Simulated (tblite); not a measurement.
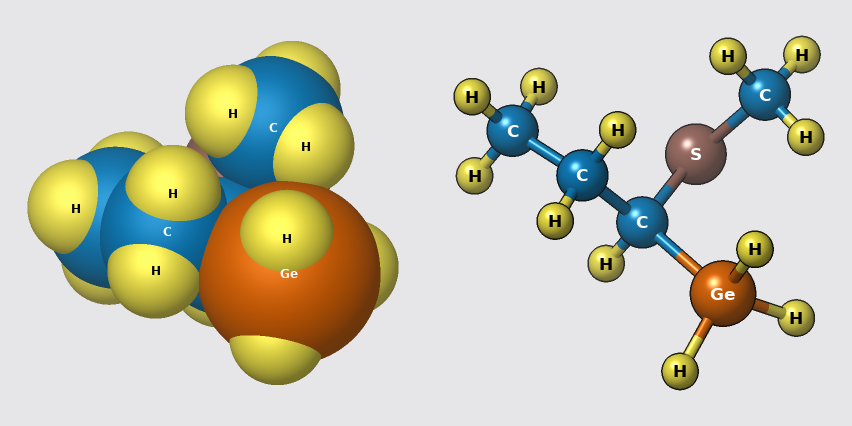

Two views of one molecule.

The geometry was computed by an optimisation with GFN2-xTB. A GFN2-xTB frequency run at this geometry shows a minimum.

Description:

It has 18 atoms: 4 carbon, 12 hydrogen, 1 germanium and 1 sulfur (C4H12GeS). Its SMILES string is `CC[C@H]([GeH3])SC`. Among its groups: thioether. The point group is C1. Coordination: 4 C tetrahedral; 1 Ge tetrahedral; 1 S bent.

Run time: the GFN2-xTB harmonic vibrations run behind this (18 atoms in its input) needed 0.99 s on one thread of Arm Neoverse N1, with a peak memory of 0.18 GiB. The host was shared with other jobs, which can slow a run.
